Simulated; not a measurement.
A series of calculations on Cl

## 1. Relaxation

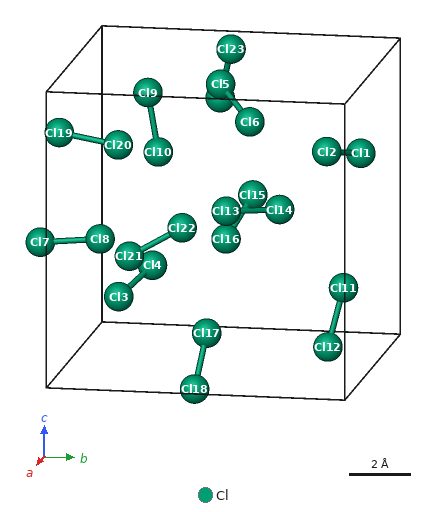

Starting structure of an amorphous cell of composition Cl. Style: ball-and-stick. Shown: the cell of the calculation, slightly off an axis.

The cell holds 12 Cl2. The run prepares the start of a later molecular dynamics calculation, from a guessed geometry.

Computed with an electronic-structure code, DFT r2SCAN, scalar-relativistic, plane waves, PAW.

The input:
```yaml
accuracy: low
crystal:
  lattice:
    - [9.966555, 0.0, 0.0]
    - [0.0, 9.966555, 0.0]
    - [0.0, 0.0, 9.966555]
  atoms:
    - { symbol: Cl, position: [0.097535, 0.885272, 0.6280457] }
    - { symbol: Cl, position: [0.2780771, 0.8049518, 0.6708448] }
    - { symbol: Cl, position: [0.1955737, 0.092578, 0.1327921] }
    - { symbol: Cl, position: [0.0246715, 0.1738024, 0.204021] }
    - { symbol: Cl, position: [0.8929228, 0.5638248, 1.0251841] }
    - { symbol: Cl, position: [1.0242368, 0.686328, 0.9322964] }
    - { symbol: Cl, position: [0.8455928, -0.0490471, 0.4556459] }
    - { symbol: Cl, position: [0.8501753, 0.1520576, 0.4760035] }
    - { symbol: Cl, position: [0.2889499, 0.2078469, 0.8478229] }
    - { symbol: Cl, position: [0.2899753, 0.2427908, 0.6486838] }
    - { symbol: Cl, position: [0.4178103, 0.8870747, 0.2453293] }
    - { symbol: Cl, position: [0.4559235, 0.8420317, 0.0519461] }
    - { symbol: Cl, position: [0.7433019, 0.5548565, 0.5624797] }
    - { symbol: Cl, position: [0.6142339, 0.7095975, 0.5458901] }
    - { symbol: Cl, position: [0.059201, 0.5163483, 0.4633469] }
    - { symbol: Cl, position: [0.2124706, 0.4551853, 0.3465306] }
    - { symbol: Cl, position: [0.5088243, 0.445711, 0.0939902] }
    - { symbol: Cl, position: [0.6261936, 0.4269519, -0.0695674] }
    - { symbol: Cl, position: [0.6489744, -0.0221335, 0.7832987] }
    - { symbol: Cl, position: [0.6589262, 0.1773551, 0.751933] }
    - { symbol: Cl, position: [0.5351893, 0.1915159, 0.3491278] }
    - { symbol: Cl, position: [0.524607, 0.3664131, 0.4500115] }
    - { symbol: Cl, position: [0.1778277, 0.4655082, 0.9804547] }
    - { symbol: Cl, position: [0.1062425, 0.4158314, 0.7980093] }
basis:
  ecutwfc: 500.0
kpoints:
  mp_grid: { grid: [1, 1, 1] }
hamiltonian:
  xc: r2scan
scf:
  occupations: { method: fermi_dirac, width: 0.05 }
  lower_state_search: "off"
relax:
  f_tol: 0.3
  max_steps: 15
  adjacent_minimum: "off"
```

Launched with:
```bash
dft run input.yaml --threads 4 --pin off --max-ram 10240MiB --backend cpu --events-out ev --progress --plain --runs-dir out
```

> What does the optimiser find from here?

Over 10 geometry steps the energy falls by 98.0 meV per atom. Largest force component left free by the constraints: 1.4 eV/Å at the start, 0.28 eV/Å at the end. The largest move is that of Cl6, 1.35 Å along [−1 3 0]. The lattice vectors keep their values. Among the contacts that change: Cl6–Cl23 2.723 → 3.953 Å, Cl9–Cl24 2.803 → 3.990 Å, Cl23–Cl24 2.015 → 1.994 Å, Cl11–Cl12 2.015 → 2.000 Å.

Final geometry:

```
CELL_PARAMETERS angstrom
9.96655 0.00000 0.00000
0.00000 9.96655 0.00000
0.00000 0.00000 9.96655
ATOMIC_POSITIONS crystal
Cl 0.13538 0.83186 0.55543
Cl 0.31209 0.76383 0.62405
Cl 0.20124 0.07110 0.11596
Cl 0.03049 0.17012 0.15067
Cl 0.86988 0.67949 0.04991
Cl 0.97510 0.81180 0.94275
Cl 0.86490 0.96118 0.46743
Cl 0.90225 0.15724 0.49796
Cl 0.25156 0.11289 0.82064
Cl 0.31231 0.14855 0.63151
Cl 0.46924 0.88555 0.28736
Cl 0.49202 0.91360 0.09002
Cl 0.76223 0.56757 0.63209
Cl 0.59618 0.66404 0.56799
Cl 0.00915 0.47512 0.45283
Cl 0.20138 0.43626 0.40993
Cl 0.55782 0.43777 0.09531
Cl 0.60412 0.46068 0.90177
Cl 0.60549 0.96624 0.79358
Cl 0.62144 0.16349 0.83354
Cl 0.49592 0.17764 0.36027
Cl 0.51058 0.37505 0.39516
Cl 0.19668 0.48286 0.93652
Cl 0.10000 0.47870 0.76145
```

The end point in the same view:

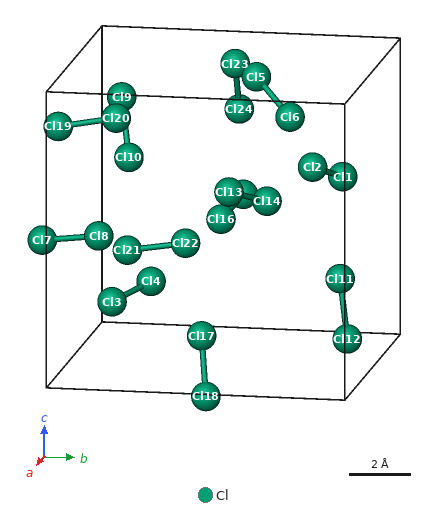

Limits of the set-up: the program's low-accuracy preset was used.

## 2. Dynamics

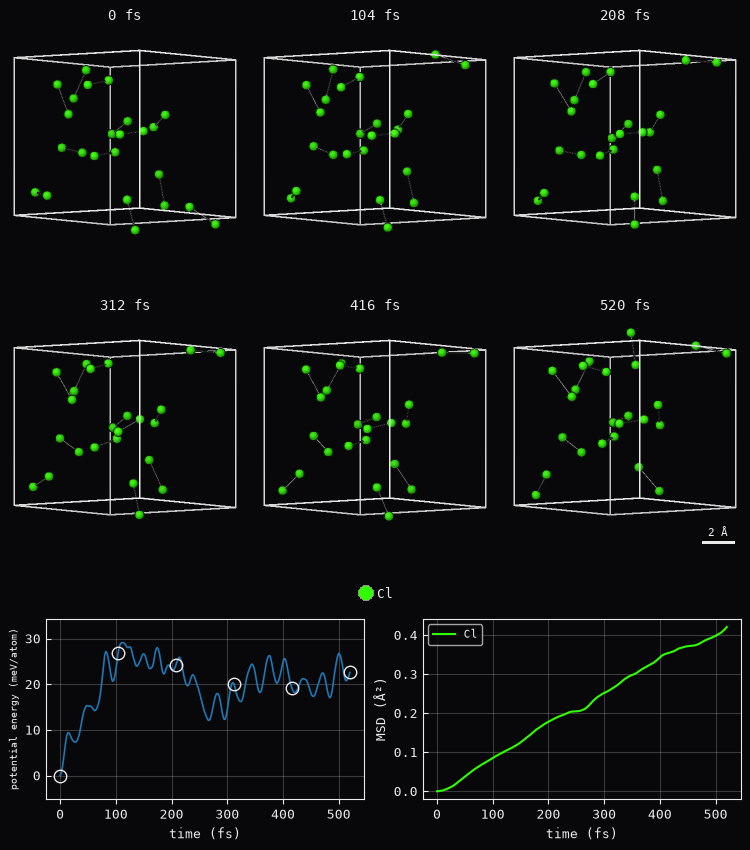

Molecular dynamics of a periodic cell with 12 Cl2 at 1.427 g/cm³, 520 fs long. Frames and the history of the run. A ball-and-stick model of the simulation cell, seen from a free direction. Atoms that leave the cell re-enter on the other side.

Method: DFT r2SCAN, scalar-relativistic, plane waves, PAW. Set-up: plane-wave cutoff 500 eV; k-point mesh 1 × 1 × 1; Fermi-Dirac smearing 0.05 eV; low-accuracy preset; Langevin thermostat (NVT); set temperature 300 K; time step 2 fs; friction 0.02 per fs.

Input
```yaml
accuracy: low
crystal:
  lattice:
    - [9.966555, 0.0, 0.0]
    - [0.0, 9.966555, 0.0]
    - [0.0, 0.0, 9.966555]
  atoms:
    - { symbol: Cl, position: [0.13537957, 0.83185981, 0.55542878] }
    - { symbol: Cl, position: [0.312088, 0.7638332, 0.62404769] }
    - { symbol: Cl, position: [0.20124236, 0.07110047, 0.11595534] }
    - { symbol: Cl, position: [0.03049307, 0.17012167, 0.15066735] }
    - { symbol: Cl, position: [0.86987699, 0.6794909, 1.04990721] }
    - { symbol: Cl, position: [0.97509876, 0.81179733, 0.94275376] }
    - { symbol: Cl, position: [0.86490482, -0.03881653, 0.46742522] }
    - { symbol: Cl, position: [0.90224622, 0.15724071, 0.49795527] }
    - { symbol: Cl, position: [0.25156056, 0.11289042, 0.82064079] }
    - { symbol: Cl, position: [0.31231225, 0.1485534, 0.63151045] }
    - { symbol: Cl, position: [0.46923886, 0.88555048, 0.28736399] }
    - { symbol: Cl, position: [0.49201526, 0.91359614, 0.09002251] }
    - { symbol: Cl, position: [0.76223346, 0.56757477, 0.63208512] }
    - { symbol: Cl, position: [0.59617517, 0.66404453, 0.56799292] }
    - { symbol: Cl, position: [0.00915067, 0.47512042, 0.4528311] }
    - { symbol: Cl, position: [0.20137992, 0.43625942, 0.40992964] }
    - { symbol: Cl, position: [0.55781524, 0.43777343, 0.09531396] }
    - { symbol: Cl, position: [0.60412094, 0.46068311, -0.09823278] }
    - { symbol: Cl, position: [0.60548679, -0.03375799, 0.79358189] }
    - { symbol: Cl, position: [0.62144178, 0.16349016, 0.83353947] }
    - { symbol: Cl, position: [0.49591743, 0.17764043, 0.36027151] }
    - { symbol: Cl, position: [0.51058297, 0.37505024, 0.39516177] }
    - { symbol: Cl, position: [0.19667717, 0.48285611, 0.93652246] }
    - { symbol: Cl, position: [0.09999815, 0.47869968, 0.7614453] }
basis:
  ecutwfc: 500.0
kpoints:
  mp_grid: { grid: [1, 1, 1] }
hamiltonian:
  xc: r2scan
scf:
  occupations: { method: fermi_dirac, width: 0.05 }
  lower_state_search: "off"
md:
  timestep: 2
  n_steps: 260
  ensemble: nvt_langevin
  temperature: 300.0
  initial_velocities: maxwell_boltzmann
  seed: 517578
  friction: 0.02
```

Run as
```bash
dft run input.yaml --threads 4 --pin off --max-ram 10240MiB --backend cpu --events-out ev --progress --plain --runs-dir out
```

### Describe the run.

Root-mean-square distances from the starting positions over the second half, with the common drift of all atoms taken out: Cl 0.57 Å. The heavy atoms stay within a fraction of a molecule's size of their starting places; so short a run doesn't tell a liquid from a solid. Over the second half the temperature averages 318 K (spread ±61 K). The potential energy in the second half lies on average 19.9 meV per atom above the first frame.

Limits of the set-up: the program's low-accuracy preset was used.

The run took 23 min on 4 threads of AMD EPYC 9R14 (Zen 4), on a shared host, peak memory 1.5 GiB.

## 3. Dynamics

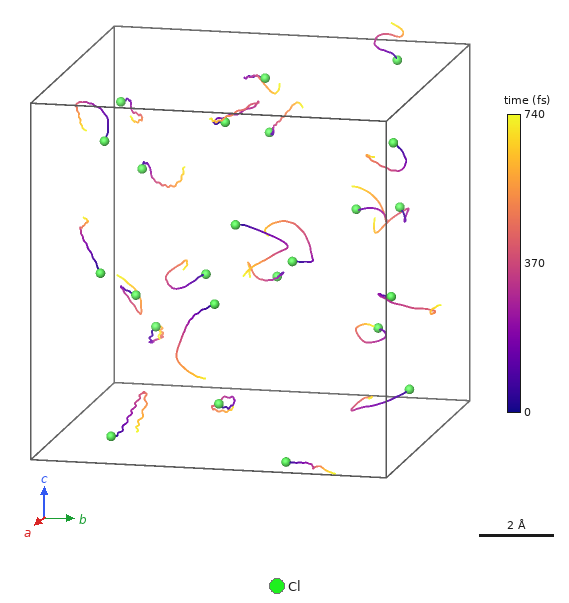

Molecular dynamics of a periodic cell with 12 Cl2 at 1.427 g/cm³, 740 fs long. It starts from the last geometry of an earlier run, with fresh velocities. Lines trace each atom's path, coloured by time; spheres stand at the starting positions. Seen slightly off an axis in the simulation cell.

These are results of DFT r2SCAN, scalar-relativistic, plane waves, PAW, not measurements. Set-up: plane-wave cutoff 500 eV; k-point mesh 1 × 1 × 1; Fermi-Dirac smearing 0.05 eV; low-accuracy preset; Nosé-Hoover thermostat (NVT); set temperature 300 K; time step 2 fs; thermostat time 50.0 fs.

The input:
```yaml
accuracy: low
crystal:
  lattice:
    - [9.966555, 0.0, 0.0]
    - [0.0, 9.966555, 0.0]
    - [0.0, 0.0, 9.966555]
  atoms:
    - { symbol: Cl, position: [0.11810609, 0.83087494, 0.55984178] }
    - { symbol: Cl, position: [0.30019396, 0.75114007, 0.58950206] }
    - { symbol: Cl, position: [0.11373159, 0.14353417, 0.18885865] }
    - { symbol: Cl, position: [-0.0276706, 0.21922226, 0.07061938] }
    - { symbol: Cl, position: [0.88490488, 0.69083608, 1.00373894] }
    - { symbol: Cl, position: [1.04163461, 0.80565239, 0.95461265] }
    - { symbol: Cl, position: [0.82483097, -0.02724812, 0.46902262] }
    - { symbol: Cl, position: [0.87361253, 0.16618752, 0.50413455] }
    - { symbol: Cl, position: [0.21721331, 0.06924341, 0.83800772] }
    - { symbol: Cl, position: [0.30929697, 0.15073336, 0.67406343] }
    - { symbol: Cl, position: [0.33073661, 0.81990404, 0.26636324] }
    - { symbol: Cl, position: [0.41249898, 0.92700721, 0.11739221] }
    - { symbol: Cl, position: [0.72084208, 0.51017471, 0.62434338] }
    - { symbol: Cl, position: [0.63058976, 0.64901795, 0.50905069] }
    - { symbol: Cl, position: [-0.03796625, 0.5081311, 0.45402664] }
    - { symbol: Cl, position: [0.12835985, 0.4881406, 0.35009399] }
    - { symbol: Cl, position: [0.56835577, 0.4275887, 0.08512366] }
    - { symbol: Cl, position: [0.58900996, 0.45031333, -0.1193229] }
    - { symbol: Cl, position: [0.57605589, -0.0796171, 0.844105] }
    - { symbol: Cl, position: [0.61058539, 0.11567824, 0.81527491] }
    - { symbol: Cl, position: [0.5266294, 0.18436978, 0.3686252] }
    - { symbol: Cl, position: [0.48026697, 0.37063864, 0.4268359] }
    - { symbol: Cl, position: [0.20388106, 0.47197626, 0.92224113] }
    - { symbol: Cl, position: [0.101677, 0.46028293, 0.74715412] }
basis:
  ecutwfc: 500.0
kpoints:
  mp_grid: { grid: [1, 1, 1] }
hamiltonian:
  xc: r2scan
scf:
  occupations: { method: fermi_dirac, width: 0.05 }
  lower_state_search: "off"
md:
  timestep: 2
  n_steps: 370
  ensemble: nvt_nose_hoover
  temperature: 300.0
  initial_velocities: maxwell_boltzmann
  seed: 83932
  nose_hoover: { tau: 50.0, chain_length: 3 }
```

Launched with:
```bash
dft run input.yaml --threads 4 --pin off --max-ram 10240MiB --backend cpu --events-out ev --progress --plain --runs-dir out
```

**How do the atoms move?**

Root-mean-square distances from the starting positions over the second half, with the common drift of all atoms taken out: Cl 1.20 Å. The molecules turn and drift from their places. The mean temperature in the second half is 284 K (standard deviation 57 K). The potential energy still changes at the end, so equilibrium isn't shown. The potential energy in the second half lies on average 2.3 meV per atom above the first frame.

Limits of the set-up: the program's low-accuracy preset was used.

Cost: 22 min on 4 threads of AMD EPYC 9R14 (Zen 4), with other jobs on the host, peak memory 1.5 GiB.
